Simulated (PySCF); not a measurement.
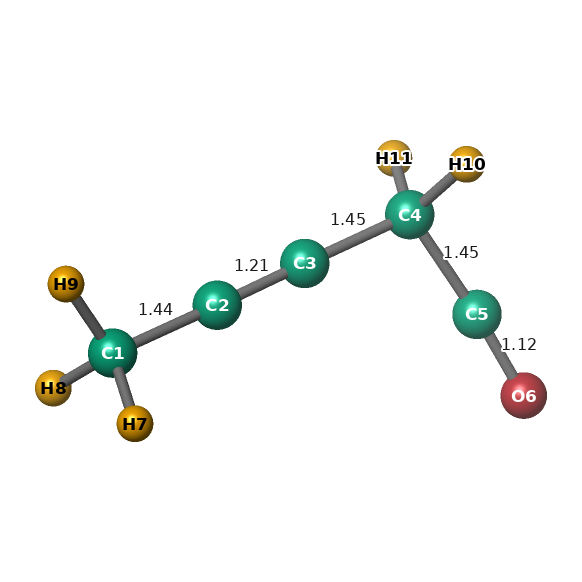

Bond lengths are marked in Å; every bond is drawn as one stick. State: charge +1, singlet. The geometry was computed by an optimisation with PBE0-D3(BJ)/def2-SVP. No frequency run is at hand to confirm it as a minimum.

Which of the marked bonds are single, double, triple or aromatic?

Answer. C1–C2 single; C2–C3 triple; C3–C4 single; C4–C5 single; C5–O6 triple. This is one Lewis structure.

Write the SMILES.

Answer. CC#CCC#[O+]

Cost: the PBE0-D3(BJ)/def2-SVP geometry optimisation behind this (11 atoms in its input) took 28 s of wall time on one thread (processor not recorded).
